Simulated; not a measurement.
**MnSnF5: one geometry, two states**

Aim: solve MnSnF5 (a known cell with an atom removed, added or exchanged) from each of its saved states, at one geometry and mesh, and see which is lowest and how they differ.

Method: DFT, PBE, with U_eff = 1.65 eV on Mn d, plane waves, PAW.

## 1. Geometry

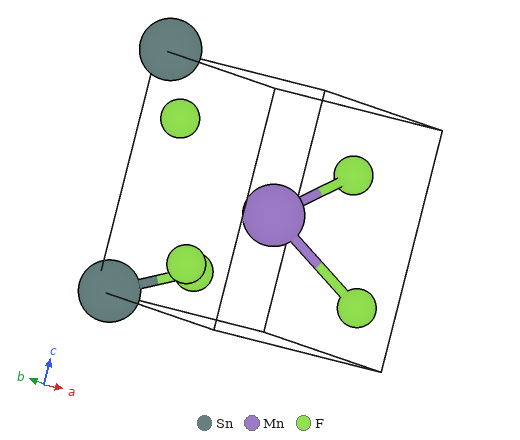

The structure slightly off an axis: tin teal, manganese light purple, fluorine green.

Cell: a = 5.640 Å, b = 5.431 Å, c = 5.610 Å, α = 120.26°, β = 119.05°, γ = 58.57°. Nearest neighbours (Å): Sn1: 5 F at 1.58 to 2.28; Mn2: 3 F at 2.25 to 2.46; F3: 1 Sn at 1.58; F4: 1 Sn at 1.84; F5: 1 Sn at 2.28, 1 Mn at 2.29; F6: 1 Mn at 2.25, 1 Sn at 2.26; F7: 1 Sn at 2.03, 1 Mn at 2.46.

As a file:

```
Sn Mn F
1.0
     2.81351    4.88790    0.05904
    -2.60364    4.76673   -0.02215
     0.00076   -3.19966    4.60828
Sn Mn F
1 1 5
Direct
  0.06057 0.97938 0.00839
  0.52518 0.49144 0.48453
  0.38346 0.80897 0.17297
  0.02509 0.38143 0.21312
  0.78391 0.01734 0.22501
  0.95801 0.54888 0.71596
  0.21396 0.98116 0.74903
```

The states: A, no atom with a moment over 0.3 μB (no spin polarisation); B, Mn2 up (collinear spin). Each run reads its own saved solution as saved_state.

## 2. Run from state A

Input file input.yaml:

```yaml
crystal:
  lattice:
    - [2.813511, 4.887904, 0.059041]
    - [-2.603638, 4.766733, -0.022153]
    - [0.000761, -3.199663, 4.608279]
  atoms:
    - { symbol: Sn, position: [0.060565, 0.979379, 0.008389] }
    - { symbol: Mn, position: [0.525176, 0.49144, 0.484535] }
    - { symbol: F, position: [0.383461, 0.808965, 0.172974] }
    - { symbol: F, position: [0.025088, 0.381429, 0.213117] }
    - { symbol: F, position: [0.783908, 0.017342, 0.225006] }
    - { symbol: F, position: [0.958012, 0.548881, 0.715963] }
    - { symbol: F, position: [0.213959, 0.981158, 0.749034] }
kpoints:
  mp_grid: { grid: [4, 4, 4], shift: [0.0, 0.0, 0.5] }
magnetization:
  spin_polarized: false
scf:
  occupations: { method: fermi_dirac }
  lower_state_search: "off"
  max_iter: 200
hamiltonian:
  pseudopotentials: { kind: paw }
  xc: pbe
  hubbard:
    projectors: all-electron-ortho-atomic
    sites: [{ species: Mn, l: d, u_eff: 1.65 }]
basis:
  ecutwfc: 420
  fft_grid_basis: typed
output:
  forces: true
  stress: true
  eigenvalues: true
  bader: true
  populations: true
  elf: true
  write_potential: true
  volumetric_format: npy
  dos:
    e_range: [-12, 8]
    de: 0.05
    projected: { site_lists: { F: [F], Mn: [Mn], Sn: [Sn] } }
checkpoint:
  read: saved_state
```

What it wrote, cut to the lines that bear on the results:

```text
Warning: checkpoint.read: basis.xc_grid differs: saved 1, current 2 (points along each axis for each point of the dense box; where the key is left out runs that use forces, runs that use the stress, dielectric runs by a finite field, finite-displacement phonons, runs of [...]
Warning: RAYON_NUM_THREADS=1 ignored (pool sized by the plan → 1); use --threads N
Sn: projections on atomic orbitals take those of the free atom [Kr] 4d10 5s2 5p2, of charge +0.00 (hamiltonian.pseudopotentials.projection_atoms); the dataset's partial waves leave at most 5.0e-6 of an orbital's norm unspanned inside its sphere
Mn: projections on atomic orbitals take those of the free atom [Ne] 3s2 3p6 3d5 4s2, of charge +0.00 (hamiltonian.pseudopotentials.projection_atoms); the dataset's partial waves leave at most 9.0e-7 of an orbital's norm unspanned inside its sphere
F: projections on atomic orbitals take those of the free atom [He] 2s2 2p5, of charge +0.00 (hamiltonian.pseudopotentials.projection_atoms); the dataset's partial waves leave at most 1.6e-8 of an orbital's norm unspanned inside its sphere
[...]
Pseudopotentials: kind: paw
Pseudopotential: Sn, paw, valence charge 14, recommended cutoff 420 eV (normal), Sn.paw
Pseudopotential: Mn, paw, valence charge 15, recommended cutoff 420 eV (normal), Mn.paw
Pseudopotential: F, paw, valence charge 7, recommended cutoff 420 eV (normal), F.paw
Functional definition: PBE
[...]
Crystal: 7 atoms, lattice volume = 120.741 Å³
[...]
SCF iter  20: F=-13956.310440 eV  HF=-13956.310440 eV  |F-HF|=1.17e-8  |Δ(HF+E_count)|=   3.24e-8  Δρ=1.20e-5  dr2=7.89e-8  ethr=1.56e-10  ⟨swp⟩=9.7  Hψ=8548  notcnv=0
[...]
SCF converged after 20 iterations
Free energy (F): -13956.310440 eV
[...]
E sigma→0 (E₀):  -13956.228523 eV
Entropy (-TS):   -0.163835 eV (-23.405 meV/atom)
Fermi energy:    4.282187 eV
[...]
--- Forces (eV/Å), atoms counted from 1 ---
  atom   1  Sn   -15.29237001    -6.72666796   -12.14994790
  atom   2  Mn     0.63944043     0.86030452     0.03970486
  atom   3  F     17.91914413     2.19137771    10.73533235
  atom   4  F     -2.04234569     2.50371910     1.95693373
  atom   5  F     -0.92690186     1.31286551    -0.01890266
  atom   6  F     -1.39656101     0.07011586     0.22850930
  atom   7  F      1.09981095    -0.21135939    -0.79141866
[...]
--- Stress (GPa, compression-positive) ---
       28.114585      -0.856135      19.063641
       -0.856172      -4.985246       3.198093
       19.063622       3.198024      10.121096
  P = ⅓ Tr σ = 11.0835 GPa (110.835 kbar)
--- Band table (eV; the first three rows and the last of 32) ---
[...]
Occupation matrices written to <dir>
--- Löwdin populations: 7 sites ---
  site symbol       q [e]
     0     Sn     12.1520
     1     Mn     14.0074
     2      F      7.4767
     3      F      7.5042
     4      F      7.5341
     5      F      7.5206
     6      F      7.5300
  spilling = 0.004296 (of n_electrons = 64.000000)
--- Bader charges: 7 sites ---
  site symbol  charge [e]  shift [e]
     0     Sn      2.4104     0.0201
     1     Mn      1.1482     0.0000
     2      F     -0.7104     0.0121
     3      F     -0.7074     0.0053
     4      F     -0.7125     0.0002
     5      F     -0.7031     0.0003
     6      F     -0.7252     0.0023
  estimated error of the sums over rays = 3.5e-4 e
```

Wall time 83 s (1 thread of an Arm CPU, shared host); peak memory 0.47 GiB.

## 3. State A: levels and charges

Counts of states in windows (eV from the Fermi level; tetrahedra), total and projected:

| from | to | total | F p | Mn d |
| --- | --- | --- | --- | --- |
| -8.0 | -7.0 | 3.99 | 3.55 | 0.01 |
| -7.0 | -6.0 | 2.00 | 1.69 | 0.01 |
| -6.0 | -5.0 | 6.18 | 5.74 | 0.05 |
| -5.0 | -4.0 | 8.42 | 8.04 | 0.13 |
| -4.0 | -3.0 | 7.38 | 7.15 | 0.11 |
| -3.0 | -2.0 | 0.00 | 0.00 | 0.00 |
| -2.0 | -1.0 | 0.00 | 0.00 | 0.00 |
| -1.0 | 0.0 | 6.17 | 0.24 | 5.59 |
| 0.0 | 1.0 | 1.84 | 0.49 | 0.38 |
| 1.0 | 2.0 | 4.00 | 0.21 | 3.45 |
| 2.0 | 3.0 | 0.24 | 0.03 | 0.02 |
| 3.0 | 4.0 | 1.76 | 0.23 | 0.17 |
| 4.0 | 5.0 | 0.76 | 0.06 | 0.00 |

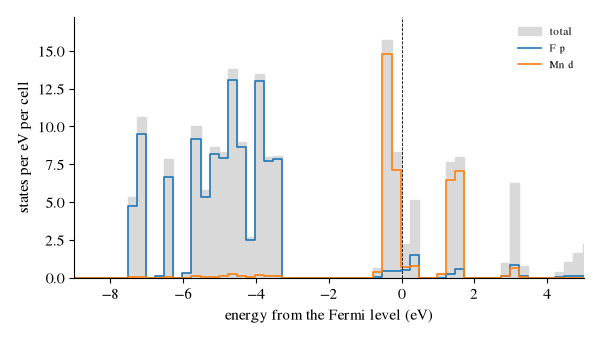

Total and projected density of states, in bins of 0.25 eV.

Gathered by element (positive charge: electrons given up):

| element | atoms | Bader charge (e) | Bader volume (Å³) | Löwdin charge (e) |
| --- | --- | --- | --- | --- |
| Sn | 1 | +2.41 | 15.7 | +1.85 |
| Mn | 1 | +1.15 | 20.7 | +0.99 |
| F | 5 | -0.73 to -0.70 | 15.9 to 17.0 | -0.53 to -0.48 |

Löwdin charges rest on a small set of atomic orbitals that misses 0.4 % of the electrons, so they need not add up to the cell's charge and can differ from Bader's even in sign.

Eigenvalues of the corrected shells' occupation matrices:

| atom | shell | spin | eigenvalues |
| --- | --- | --- | --- |
| Mn2 | d | each | 0.03 0.07 0.78 0.97 0.98 |

## 4. Run from state B

input.yaml: that of step 2 with these lines changed.

```diff
@@ -16,3 +16,3 @@
 magnetization:
-  spin_polarized: false
+  spin_polarized: true
 scf:
```

What it wrote, cut to the lines that bear on the results:

```text
Warning: checkpoint.read: basis.xc_grid differs: saved 1, current 2 (points along each axis for each point of the dense box; where the key is left out runs that use forces, runs that use the stress, dielectric runs by a finite field, finite-displacement phonons, runs of [...]
Warning: RAYON_NUM_THREADS=1 ignored (pool sized by the plan → 1); use --threads N
Sn: projections on atomic orbitals take those of the free atom [Kr] 4d10 5s2 5p2, of charge +0.00 (hamiltonian.pseudopotentials.projection_atoms); the dataset's partial waves leave at most 5.0e-6 of an orbital's norm unspanned inside its sphere
Mn: projections on atomic orbitals take those of the free atom [Ne] 3s2 3p6 3d5 4s2, of charge +0.00 (hamiltonian.pseudopotentials.projection_atoms); the dataset's partial waves leave at most 9.0e-7 of an orbital's norm unspanned inside its sphere
[...]
  atom   7  F      1.40944083     0.22698566    -1.02198503
[...]
--- Stress (GPa, compression-positive) ---
       29.376179      -0.887397      17.701594
       -0.887396      -0.613885       3.229712
       17.701592       3.229712      12.506169
  P = ⅓ Tr σ = 13.7562 GPa (137.562 kbar)
--- Band table (eV; the first three rows and the last of 64) ---
[...]
Occupation matrices written to <dir>
--- Löwdin populations: 7 sites ---
  site symbol       q [e]    m [muB]
     0     Sn     12.3174    -0.1593
     1     Mn     13.6530     4.8988
     2      F      7.4913     0.0046
     3      F      7.5285    -0.0139
     4      F      7.5735     0.0079
     5      F      7.5677     0.0111
     6      F      7.5575    -0.0068
  spilling = 0.004861 (of n_electrons = 64.000000)
--- Bader charges: 7 sites ---
  site symbol  charge [e]  shift [e]    m [muB]
     0     Sn      2.2583     0.0193    -0.1362
     1     Mn      1.4744     0.0004     4.8362
     2      F     -0.7326     0.0118     0.0172
     3      F     -0.7411     0.0051    -0.0027
     4      F     -0.7528     0.0000     0.0164
     5      F     -0.7480     0.0001     0.0175
     6      F     -0.7581     0.0021     0.0066
  estimated error of the sums over rays = 3.5e-4 e
```

Run time: 1.8 min. Hardware: 1 thread of an Arm CPU, shared host; peak memory 0.58 GiB.

## 5. State B: levels and charges

Counts of states in windows (eV from the Fermi level; tetrahedra), total and projected:

| from | to | total | up | down | F p | Mn d | Sn p |
| --- | --- | --- | --- | --- | --- | --- | --- |
| -8.0 | -7.0 | 4.01 | 2.00 | 2.00 | 3.53 | 0.05 | 0.27 |
| -7.0 | -6.0 | 4.85 | 2.87 | 1.97 | 3.86 | 0.50 | 0.18 |
| -6.0 | -5.0 | 9.86 | 6.00 | 3.86 | 6.99 | 2.51 | 0.12 |
| -5.0 | -4.0 | 9.23 | 5.05 | 4.17 | 7.45 | 1.49 | 0.08 |
| -4.0 | -3.0 | 5.06 | 3.06 | 1.99 | 4.44 | 0.54 | 0.02 |
| -3.0 | -2.0 | 0.00 | 0.00 | 0.00 | 0.00 | 0.00 | 0.00 |
| -2.0 | -1.0 | 0.01 | 0.01 | 0.00 | 0.00 | 0.00 | 0.00 |
| -1.0 | 0.0 | 0.94 | 0.32 | 0.62 | 0.24 | 0.05 | 0.11 |
| 0.0 | 1.0 | 2.05 | 0.67 | 1.38 | 0.33 | 0.90 | 0.15 |
| 1.0 | 2.0 | 4.97 | 0.97 | 4.00 | 0.31 | 3.79 | 0.11 |
| 2.0 | 3.0 | 1.01 | 0.03 | 0.98 | 0.14 | 0.10 | 0.14 |
| 3.0 | 4.0 | 0.54 | 0.48 | 0.06 | 0.04 | 0.00 | 0.19 |
| 4.0 | 5.0 | 1.55 | 0.70 | 0.84 | 0.10 | 0.01 | 0.56 |

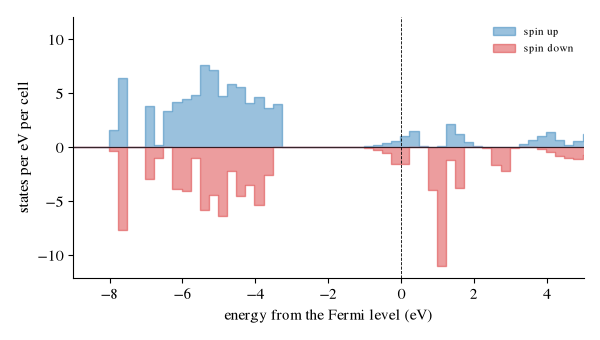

Density of states by spin, in bins of 0.25 eV.

Gathered by element (positive charge: electrons given up):

| element | atoms | Bader charge (e) | Bader volume (Å³) | Löwdin charge (e) | Bader moment, size (μB) |
| --- | --- | --- | --- | --- | --- |
| Sn | 1 | +2.26 | 17.1 | +1.68 | 0.14 |
| Mn | 1 | +1.47 | 19.0 | +1.35 | 4.84 |
| F | 5 | -0.76 to -0.73 | 16.2 to 17.4 | -0.57 to -0.49 | 0.00 to 0.02 |

Löwdin charges rest on a small set of atomic orbitals that misses 0.5 % of the electrons, so they need not add up to the cell's charge and can differ from Bader's even in sign.

Occupation eigenvalues of the Hubbard shells:

| atom | shell | spin | eigenvalues |
| --- | --- | --- | --- |
| Mn2 | d | up | 0.99 0.99 1.00 1.00 1.00 |
| Mn2 | d | down | 0.01 0.01 0.02 0.06 0.07 |

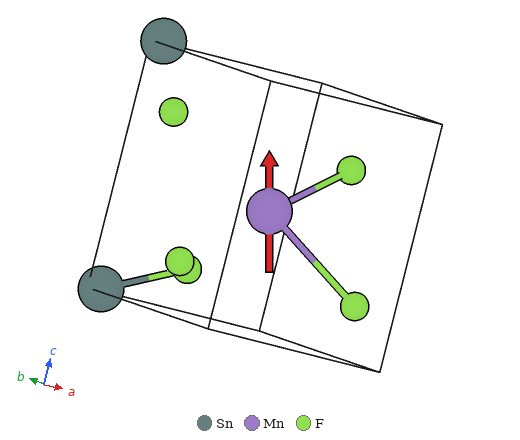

Site moments over 0.3 μB, as arrows (values hang on how the density is shared out, so they can differ from the log's spheres): up red, down blue; without spin-orbit coupling their axis is free, so they are drawn up the page.

## 6. Results

| state | free energy (meV/atom) | largest site moment (μB) | size of the net moment (μB/cell) | gap (eV) | pressure (GPa) | largest force (eV/Å) | SCF cycles |
| --- | --- | --- | --- | --- | --- | --- | --- |
| A | 628.2 | – | – | metal | 11.1 | 21.00 | 20 |
| B | 0.0 | 4.84 | 4.75 | metal | 13.8 | 21.63 | 12 |

State B wins by 628.2 meV per atom over A. At the same volume their pressures differ by 2.7 GPa, the state with the larger moments having the higher pressure, so it wants the larger volume, as magnetism tends to expand a lattice. Not all runs allow spin: where it is off, the gap in energy is mostly the cost of forbidding moments, not two ends of one search.

Limits of this run: the k mesh is coarse if the cell is a metal; atoms or cell far from equilibrium.
